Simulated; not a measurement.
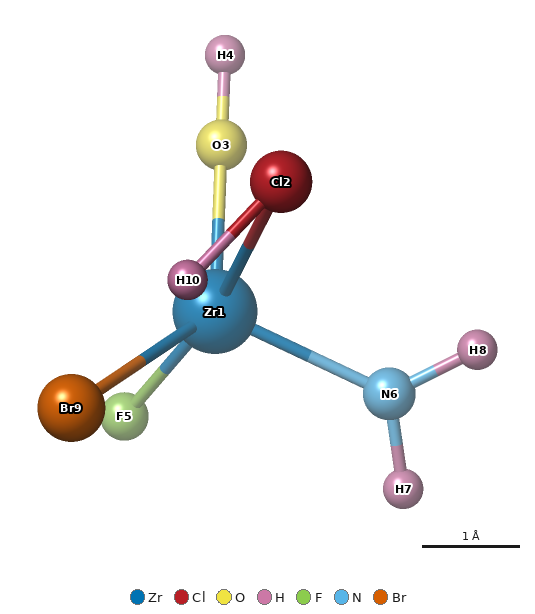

**Figure 1.** The input geometry (ball-and-stick view, seen at a tilt; atoms are numbered from 1 in the order of the input). Sticks mark near contacts.

# Molecular dynamics of ZrNH4BrClOF (part 1 of 3)

System: ZrNH4BrClOF.
Method: RKS LDA/def2-SVP.

It belongs to a series of runs on one base structure; here: dynamics from the highest image of the converged band. Figures and captions count atoms from 1; the log counts them from 0 in places.

**Input file**
```yaml
crystal:
  periodic: [false, false, false]
  atoms:
    - { symbol: Zr, position_ang: [-0.466455, -0.041283, -0.128088] }
    - { symbol: Cl, position_ang: [0.047498, -1.149895, 2.332065] }
    - { symbol: O, position_ang: [1.425262, 0.027603, -0.263892] }
    - { symbol: H, position_ang: [2.390741, 0.032738, -0.181404] }
    - { symbol: F, position_ang: [-1.118294, 1.117719, -1.477628] }
    - { symbol: "N", position_ang: [-1.143778, -1.802343, -0.788152] }
    - { symbol: H, position_ang: [-1.969096, -1.888749, -1.398032] }
    - { symbol: H, position_ang: [-0.704076, -2.725168, -0.677606] }
    - { symbol: Br, position_ang: [-2.172427, 1.059423, 1.615135] }
    - { symbol: H, position_ang: [-1.059374, -0.242144, 2.407601] }
basis:
  gaussian: { orbitals: def2-SVP }
hamiltonian:
  xc: lda
md:
  timestep: 0.5
  n_steps: 200
  ensemble: nve
  temperature: 100.0
  initial_velocities: maxwell_boltzmann
  seed: 5431
```

Run on 4 threads of Arm Neoverse V2, 24 GiB of memory available, shared host.

Launch command:
```bash
dft run input.yaml --threads 4 --pin off --max-ram 5120MiB --backend cpu --events-out ev --progress --plain --runs-dir out
```

**Output**
```
Engine: dft, aarch64-unknown-linux-gnu
Functional definition: SPW92
  exchange = slater_x
  correlation = pw_c
1513 factors; their error is unknown
mean field evaluation 1: about -89957.8481 eV, gradient 9.4e1 eV
mean field evaluation 2: about -89788.3416 eV, gradient 2.7e2 eV
mean field evaluation 4: about -89972.6697 eV, gradient 2.8e1 eV
mean field evaluation 8: about -89974.3526 eV, gradient 5.1e-1 eV
mean field evaluation 16: about -89974.2570 eV, gradient 1.0e-3 eV
mean field -89974.25696772 eV, -3306.4929568218 hartree, gradient 6.7e-5 eV, S^2 0.000000; 0 other end points of the search recorded, 0 dependent functions left out
the calculation of the forces begins
reference -89974.25705018 eV, -3306.4929598524 hartree; 46, 46 occupied and 97, 97 virtual orbitals, 1513 factors
md step     0: t =     0.00 fs  T =   100.0 K  F+E_penalty+E_count = -89974.25696772 eV  E_kin = 0.103408 eV  conserved = -89974.15355972 eV  (31 SCF iters)
these checks for a lower state are left out or cut short: starts, cluster_reference, orbital_swaps, neighbouring_geometries, increment
1513 factors; their error is unknown
mean field -89974.25456563 eV, -3306.4928685467 hartree, gradient 9.7e-6 eV, S^2 0.000000; 0 other end points of the search recorded, 0 dependent functions left out
the calculation of the forces begins
reference -89974.25464808 eV, -3306.4928715767 hartree; 46, 46 occupied and 97, 97 virtual orbitals, 1513 factors
md step     1: t =     0.50 fs  T =    97.8 K  F+E_penalty+E_count = -89974.25456563 eV  E_kin = 0.101082 eV  conserved = -89974.15348370 eV  (31 SCF iters)
[... from here on the SCF iterations and repeated set-up lines of each step are left out, up to the last step ...]
md step     2: t =     1.00 fs  T =    92.1 K  F+E_penalty+E_count = -89974.24851114 eV  E_kin = 0.095197 eV  conserved = -89974.15331436 eV  (32 SCF iters)
md step     3: t =     1.50 fs  T =    85.4 K  F+E_penalty+E_count = -89974.24141681 eV  E_kin = 0.088284 eV  conserved = -89974.15313257 eV  (31 SCF iters)
md step     4: t =     2.00 fs  T =    80.4 K  F+E_penalty+E_count = -89974.23611540 eV  E_kin = 0.083101 eV  conserved = -89974.15301448 eV  (32 SCF iters)
md step     5: t =     2.50 fs  T =    78.8 K  F+E_penalty+E_count = -89974.23445698 eV  E_kin = 0.081451 eV  conserved = -89974.15300567 eV  (32 SCF iters)
md step     6: t =     3.00 fs  T =    80.7 K  F+E_penalty+E_count = -89974.23657996 eV  E_kin = 0.083471 eV  conserved = -89974.15310898 eV  (32 SCF iters)
md step     7: t =     3.50 fs  T =    84.7 K  F+E_penalty+E_count = -89974.24086589 eV  E_kin = 0.087582 eV  conserved = -89974.15328349 eV  (33 SCF iters)
md step     8: t =     4.00 fs  T =    88.1 K  F+E_penalty+E_count = -89974.24459553 eV  E_kin = 0.091140 eV  conserved = -89974.15345509 eV  (33 SCF iters)
md step     9: t =     4.50 fs  T =    88.6 K  F+E_penalty+E_count = -89974.24512266 eV  E_kin = 0.091582 eV  conserved = -89974.15354102 eV  (33 SCF iters)
md step    10: t =     5.00 fs  T =    84.8 K  F+E_penalty+E_count = -89974.24116069 eV  E_kin = 0.087673 eV  conserved = -89974.15348744 eV  (33 SCF iters)
md step    11: t =     5.50 fs  T =    77.6 K  F+E_penalty+E_count = -89974.23358677 eV  E_kin = 0.080279 eV  conserved = -89974.15330794 eV  (33 SCF iters)
md step    12: t =     6.00 fs  T =    69.7 K  F+E_penalty+E_count = -89974.22519294 eV  E_kin = 0.072100 eV  conserved = -89974.15309327 eV  (33 SCF iters)
md step    13: t =     6.50 fs  T =    64.1 K  F+E_penalty+E_count = -89974.21927781 eV  E_kin = 0.066311 eV  conserved = -89974.15296665 eV  (32 SCF iters)
md step    14: t =     7.00 fs  T =    62.6 K  F+E_penalty+E_count = -89974.21778155 eV  E_kin = 0.064780 eV  conserved = -89974.15300175 eV  (33 SCF iters)
md step    15: t =     7.50 fs  T =    64.8 K  F+E_penalty+E_count = -89974.22017752 eV  E_kin = 0.067007 eV  conserved = -89974.15317034 eV  (33 SCF iters)
md step    16: t =     8.00 fs  T =    68.2 K  F+E_penalty+E_count = -89974.22388588 eV  E_kin = 0.070518 eV  conserved = -89974.15336765 eV  (33 SCF iters)
md step    17: t =     8.50 fs  T =    70.0 K  F+E_penalty+E_count = -89974.22584759 eV  E_kin = 0.072360 eV  conserved = -89974.15348807 eV  (33 SCF iters)
md step    18: t =     9.00 fs  T =    68.3 K  F+E_penalty+E_count = -89974.22414929 eV  E_kin = 0.070666 eV  conserved = -89974.15348352 eV  (33 SCF iters)
md step    19: t =     9.50 fs  T =    63.3 K  F+E_penalty+E_count = -89974.21880366 eV  E_kin = 0.065432 eV  conserved = -89974.15337177 eV  (33 SCF iters)
md step    20: t =    10.00 fs  T =    56.4 K  F+E_penalty+E_count = -89974.21151282 eV  E_kin = 0.058302 eV  conserved = -89974.15321081 eV  (33 SCF iters)
md step    21: t =    10.50 fs  T =    50.0 K  F+E_penalty+E_count = -89974.20477335 eV  E_kin = 0.051704 eV  conserved = -89974.15306949 eV  (33 SCF iters)
md step    22: t =    11.00 fs  T =    46.2 K  F+E_penalty+E_count = -89974.20079415 eV  E_kin = 0.047791 eV  conserved = -89974.15300300 eV  (33 SCF iters)
md step    23: t =    11.50 fs  T =    46.0 K  F+E_penalty+E_count = -89974.20061104 eV  E_kin = 0.047572 eV  conserved = -89974.15303906 eV  (33 SCF iters)
md step    24: t =    12.00 fs  T =    48.8 K  F+E_penalty+E_count = -89974.20365376 eV  E_kin = 0.050487 eV  conserved = -89974.15316670 eV  (33 SCF iters)
md step    25: t =    12.50 fs  T =    52.8 K  F+E_penalty+E_count = -89974.20793430 eV  E_kin = 0.054600 eV  conserved = -89974.15333430 eV  (33 SCF iters)
md step    26: t =    13.00 fs  T =    55.5 K  F+E_penalty+E_count = -89974.21087221 eV  E_kin = 0.057409 eV  conserved = -89974.15346331 eV  (33 SCF iters)
md step    27: t =    13.50 fs  T =    55.2 K  F+E_penalty+E_count = -89974.21052017 eV  E_kin = 0.057038 eV  conserved = -89974.15348192 eV  (33 SCF iters)
md step    28: t =    14.00 fs  T =    51.5 K  F+E_penalty+E_count = -89974.20665150 eV  E_kin = 0.053282 eV  conserved = -89974.15336958 eV  (33 SCF iters)
md step    29: t =    14.50 fs  T =    46.3 K  F+E_penalty+E_count = -89974.20103598 eV  E_kin = 0.047852 eV  conserved = -89974.15318374 eV  (33 SCF iters)
md step    30: t =    15.00 fs  T =    42.1 K  F+E_penalty+E_count = -89974.19653820 eV  E_kin = 0.043504 eV  conserved = -89974.15303448 eV  (33 SCF iters)
md step    31: t =    15.50 fs  T =    41.0 K  F+E_penalty+E_count = -89974.19544772 eV  E_kin = 0.042436 eV  conserved = -89974.15301124 eV  (33 SCF iters)
md step    32: t =    16.00 fs  T =    43.5 K  F+E_penalty+E_count = -89974.19813309 eV  E_kin = 0.045014 eV  conserved = -89974.15311866 eV  (33 SCF iters)
md step    33: t =    16.50 fs  T =    48.0 K  F+E_penalty+E_count = -89974.20295769 eV  E_kin = 0.049677 eV  conserved = -89974.15328059 eV  (33 SCF iters)
md step    34: t =    17.00 fs  T =    52.2 K  F+E_penalty+E_count = -89974.20740983 eV  E_kin = 0.054007 eV  conserved = -89974.15340303 eV  (33 SCF iters)
md step    35: t =    17.50 fs  T =    54.3 K  F+E_penalty+E_count = -89974.20953771 eV  E_kin = 0.056104 eV  conserved = -89974.15343326 eV  (33 SCF iters)
md step    36: t =    18.00 fs  T =    53.6 K  F+E_penalty+E_count = -89974.20879614 eV  E_kin = 0.055422 eV  conserved = -89974.15337452 eV  (33 SCF iters)
md step    37: t =    18.50 fs  T =    51.0 K  F+E_penalty+E_count = -89974.20604090 eV  E_kin = 0.052775 eV  conserved = -89974.15326607 eV  (33 SCF iters)
md step    38: t =    19.00 fs  T =    48.1 K  F+E_penalty+E_count = -89974.20293814 eV  E_kin = 0.049781 eV  conserved = -89974.15315724 eV  (33 SCF iters)
md step    39: t =    19.50 fs  T =    46.5 K  F+E_penalty+E_count = -89974.20118476 eV  E_kin = 0.048094 eV  conserved = -89974.15309056 eV  (32 SCF iters)
md step    40: t =    20.00 fs  T =    47.1 K  F+E_penalty+E_count = -89974.20182196 eV  E_kin = 0.048729 eV  conserved = -89974.15309291 eV  (33 SCF iters)
md step    41: t =    20.50 fs  T =    49.9 K  F+E_penalty+E_count = -89974.20480718 eV  E_kin = 0.051639 eV  conserved = -89974.15316796 eV  (32 SCF iters)
md step    42: t =    21.00 fs  T =    53.8 K  F+E_penalty+E_count = -89974.20897048 eV  E_kin = 0.055681 eV  conserved = -89974.15328992 eV  (32 SCF iters)
md step    43: t =    21.50 fs  T =    57.1 K  F+E_penalty+E_count = -89974.21244459 eV  E_kin = 0.059041 eV  conserved = -89974.15340369 eV  (32 SCF iters)
md step    44: t =    22.00 fs  T =    58.1 K  F+E_penalty+E_count = -89974.21352460 eV  E_kin = 0.060078 eV  conserved = -89974.15344650 eV  (32 SCF iters)
md step    45: t =    22.50 fs  T =    56.3 K  F+E_penalty+E_count = -89974.21162362 eV  E_kin = 0.058239 eV  conserved = -89974.15338466 eV  (32 SCF iters)
md step    46: t =    23.00 fs  T =    52.7 K  F+E_penalty+E_count = -89974.20775032 eV  E_kin = 0.054503 eV  conserved = -89974.15324761 eV  (32 SCF iters)
md step    47: t =    23.50 fs  T =    49.2 K  F+E_penalty+E_count = -89974.20402750 eV  E_kin = 0.050906 eV  conserved = -89974.15312121 eV  (32 SCF iters)
md step    48: t =    24.00 fs  T =    47.7 K  F+E_penalty+E_count = -89974.20238895 eV  E_kin = 0.049300 eV  conserved = -89974.15308900 eV  (32 SCF iters)
md step    49: t =    24.50 fs  T =    48.5 K  F+E_penalty+E_count = -89974.20333210 eV  E_kin = 0.050166 eV  conserved = -89974.15316656 eV  (32 SCF iters)
md step    50: t =    25.00 fs  T =    50.7 K  F+E_penalty+E_count = -89974.20567939 eV  E_kin = 0.052387 eV  conserved = -89974.15329271 eV  (32 SCF iters)
md step    51: t =    25.50 fs  T =    52.3 K  F+E_penalty+E_count = -89974.20748065 eV  E_kin = 0.054097 eV  conserved = -89974.15338385 eV  (33 SCF iters)
md step    52: t =    26.00 fs  T =    52.1 K  F+E_penalty+E_count = -89974.20727684 eV  E_kin = 0.053883 eV  conserved = -89974.15339389 eV  (32 SCF iters)
md step    53: t =    26.50 fs  T =    49.8 K  F+E_penalty+E_count = -89974.20483277 eV  E_kin = 0.051501 eV  conserved = -89974.15333167 eV  (32 SCF iters)
md step    54: t =    27.00 fs  T =    46.2 K  F+E_penalty+E_count = -89974.20104608 eV  E_kin = 0.047807 eV  conserved = -89974.15323873 eV  (32 SCF iters)
md step    55: t =    27.50 fs  T =    42.7 K  F+E_penalty+E_count = -89974.19732946 eV  E_kin = 0.044170 eV  conserved = -89974.15315938 eV  (32 SCF iters)
md step    56: t =    28.00 fs  T =    40.4 K  F+E_penalty+E_count = -89974.19491489 eV  E_kin = 0.041791 eV  conserved = -89974.15312356 eV  (32 SCF iters)
md step    57: t =    28.50 fs  T =    39.9 K  F+E_penalty+E_count = -89974.19436517 eV  E_kin = 0.041223 eV  conserved = -89974.15314254 eV  (32 SCF iters)
md step    58: t =    29.00 fs  T =    40.8 K  F+E_penalty+E_count = -89974.19538383 eV  E_kin = 0.042174 eV  conserved = -89974.15320969 eV  (32 SCF iters)
md step    59: t =    29.50 fs  T =    42.2 K  F+E_penalty+E_count = -89974.19692497 eV  E_kin = 0.043624 eV  conserved = -89974.15330075 eV  (32 SCF iters)
md step    60: t =    30.00 fs  T =    42.8 K  F+E_penalty+E_count = -89974.19759262 eV  E_kin = 0.044217 eV  conserved = -89974.15337579 eV  (32 SCF iters)
md step    61: t =    30.50 fs  T =    41.5 K  F+E_penalty+E_count = -89974.19627745 eV  E_kin = 0.042887 eV  conserved = -89974.15339062 eV  (33 SCF iters)
md step    62: t =    31.00 fs  T =    38.2 K  F+E_penalty+E_count = -89974.19282856 eV  E_kin = 0.039506 eV  conserved = -89974.15332273 eV  (32 SCF iters)
md step    63: t =    31.50 fs  T =    34.0 K  F+E_penalty+E_count = -89974.18836120 eV  E_kin = 0.035163 eV  conserved = -89974.15319854 eV  (32 SCF iters)
md step    64: t =    32.00 fs  T =    30.7 K  F+E_penalty+E_count = -89974.18481044 eV  E_kin = 0.031717 eV  conserved = -89974.15309328 eV  (32 SCF iters)
md step    65: t =    32.50 fs  T =    29.7 K  F+E_penalty+E_count = -89974.18378152 eV  E_kin = 0.030699 eV  conserved = -89974.15308286 eV  (32 SCF iters)
md step    66: t =    33.00 fs  T =    31.2 K  F+E_penalty+E_count = -89974.18542227 eV  E_kin = 0.032242 eV  conserved = -89974.15318039 eV  (32 SCF iters)
md step    67: t =    33.50 fs  T =    33.8 K  F+E_penalty+E_count = -89974.18823454 eV  E_kin = 0.034913 eV  conserved = -89974.15332154 eV  (32 SCF iters)
md step    68: t =    34.00 fs  T =    35.4 K  F+E_penalty+E_count = -89974.19004225 eV  E_kin = 0.036628 eV  conserved = -89974.15341384 eV  (32 SCF iters)
md step    69: t =    34.50 fs  T =    34.8 K  F+E_penalty+E_count = -89974.18938177 eV  E_kin = 0.035977 eV  conserved = -89974.15340525 eV  (32 SCF iters)
md step    70: t =    35.00 fs  T =    31.9 K  F+E_penalty+E_count = -89974.18631609 eV  E_kin = 0.033006 eV  conserved = -89974.15330960 eV  (32 SCF iters)
md step    71: t =    35.50 fs  T =    28.1 K  F+E_penalty+E_count = -89974.18226316 eV  E_kin = 0.029079 eV  conserved = -89974.15318371 eV  (32 SCF iters)
md step    72: t =    36.00 fs  T =    25.2 K  F+E_penalty+E_count = -89974.17914528 eV  E_kin = 0.026057 eV  conserved = -89974.15308849 eV  (32 SCF iters)
md step    73: t =    36.50 fs  T =    24.5 K  F+E_penalty+E_count = -89974.17844129 eV  E_kin = 0.025379 eV  conserved = -89974.15306194 eV  (32 SCF iters)
md step    74: t =    37.00 fs  T =    26.6 K  F+E_penalty+E_count = -89974.18057334 eV  E_kin = 0.027462 eV  conserved = -89974.15311109 eV  (32 SCF iters)
md step    75: t =    37.50 fs  T =    30.5 K  F+E_penalty+E_count = -89974.18477944 eV  E_kin = 0.031564 eV  conserved = -89974.15321566 eV  (32 SCF iters)
md step    76: t =    38.00 fs  T =    34.9 K  F+E_penalty+E_count = -89974.18943103 eV  E_kin = 0.036095 eV  conserved = -89974.15333560 eV  (32 SCF iters)
md step    77: t =    38.50 fs  T =    38.0 K  F+E_penalty+E_count = -89974.19267614 eV  E_kin = 0.039256 eV  conserved = -89974.15342039 eV  (32 SCF iters)
md step    78: t =    39.00 fs  T =    38.5 K  F+E_penalty+E_count = -89974.19324240 eV  E_kin = 0.039818 eV  conserved = -89974.15342424 eV  (32 SCF iters)
md step    79: t =    39.50 fs  T =    36.6 K  F+E_penalty+E_count = -89974.19113999 eV  E_kin = 0.037810 eV  conserved = -89974.15333024 eV  (32 SCF iters)
md step    80: t =    40.00 fs  T =    33.6 K  F+E_penalty+E_count = -89974.18788681 eV  E_kin = 0.034713 eV  conserved = -89974.15317421 eV  (32 SCF iters)
md step    81: t =    40.50 fs  T =    31.8 K  F+E_penalty+E_count = -89974.18591884 eV  E_kin = 0.032877 eV  conserved = -89974.15304147 eV  (32 SCF iters)
md step    82: t =    41.00 fs  T =    33.1 K  F+E_penalty+E_count = -89974.18726651 eV  E_kin = 0.034245 eV  conserved = -89974.15302141 eV  (33 SCF iters)
md step    83: t =    41.50 fs  T =    37.8 K  F+E_penalty+E_count = -89974.19221932 eV  E_kin = 0.039081 eV  conserved = -89974.15313843 eV  (32 SCF iters)
md step    84: t =    42.00 fs  T =    44.1 K  F+E_penalty+E_count = -89974.19897671 eV  E_kin = 0.045651 eV  conserved = -89974.15332562 eV  (32 SCF iters)
md step    85: t =    42.50 fs  T =    49.5 K  F+E_penalty+E_count = -89974.20465703 eV  E_kin = 0.051186 eV  conserved = -89974.15347115 eV  (31 SCF iters)
md step    86: t =    43.00 fs  T =    51.7 K  F+E_penalty+E_count = -89974.20698546 eV  E_kin = 0.053489 eV  conserved = -89974.15349627 eV  (32 SCF iters)
md step    87: t =    43.50 fs  T =    50.4 K  F+E_penalty+E_count = -89974.20551473 eV  E_kin = 0.052117 eV  conserved = -89974.15339731 eV  (32 SCF iters)
md step    88: t =    44.00 fs  T =    46.9 K  F+E_penalty+E_count = -89974.20171859 eV  E_kin = 0.048485 eV  conserved = -89974.15323324 eV  (32 SCF iters)
md step    89: t =    44.50 fs  T =    43.5 K  F+E_penalty+E_count = -89974.19811122 eV  E_kin = 0.045027 eV  conserved = -89974.15308392 eV  (33 SCF iters)
```

Run time: the LDA/def2-SVP dynamics run behind this (10 atoms in its input) took 3.6 min on 4 threads of Arm Neoverse V2. The machine was shared, and the program was a development build.
